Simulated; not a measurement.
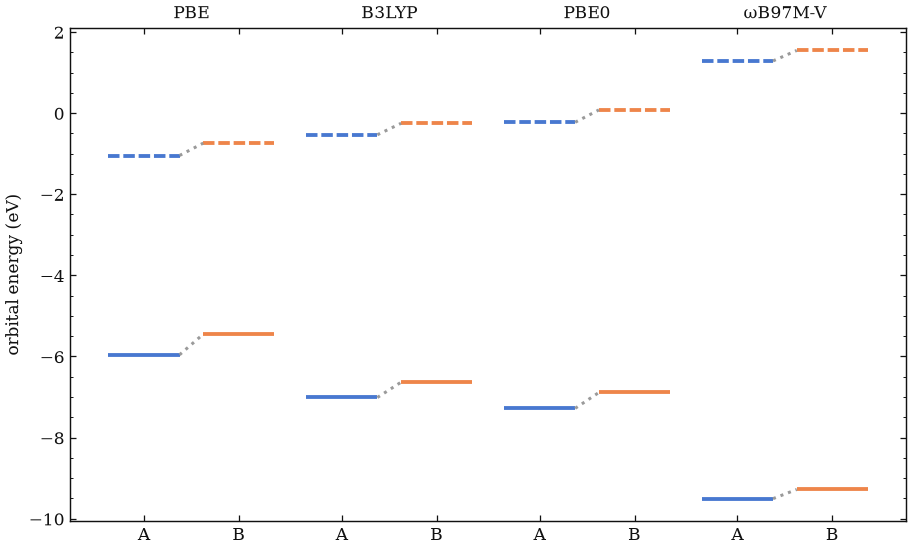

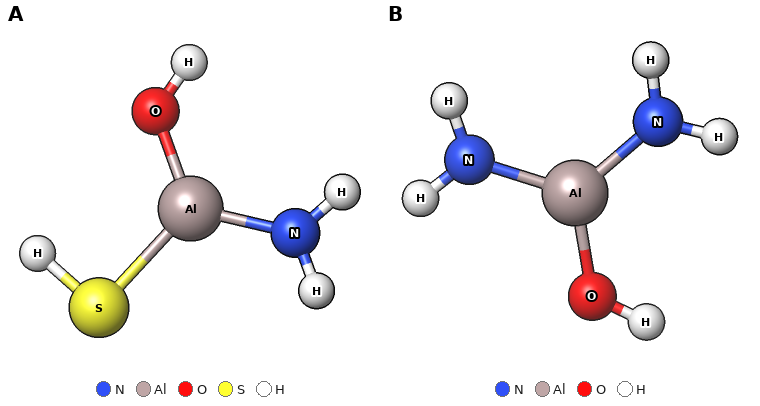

One change: A, AlNH₄SO (SMILES [NH2][Al]([OH])[SH]), becomes B, AlN₂H₅O (SMILES [NH2][Al]([NH2])[OH]). SH on Al is replaced by NH₂. HOMO (solid) and LUMO (dashed) computed in def2-TZVPP at PBE0-D4/def2-TZVP geometries, both minima by their frequencies, gas phase. Empty levels above zero depend strongly on the basis.

### What does the change do to HOMO and LUMO?

PBE: the HOMO rises by 0.51 eV, the LUMO rises by 0.31 eV, and the separation goes from 4.91 to 4.71 eV. B3LYP: the HOMO rises by 0.38 eV, the LUMO rises by 0.28 eV, and the separation goes from 6.48 to 6.38 eV. PBE0: the HOMO rises by 0.39 eV, the LUMO rises by 0.30 eV, and the separation goes from 7.05 to 6.97 eV. ωB97M-V: the HOMO rises by 0.23 eV, the LUMO rises by 0.26 eV, and the separation goes from 10.79 to 10.82 eV.

### Do the functionals agree on the effect?

They agree on the direction for both levels; the HOMO shift lies between 0.23 and 0.51 eV and the LUMO shift between 0.26 and 0.31 eV, while the separations themselves differ by up to 6.1 eV between functionals.
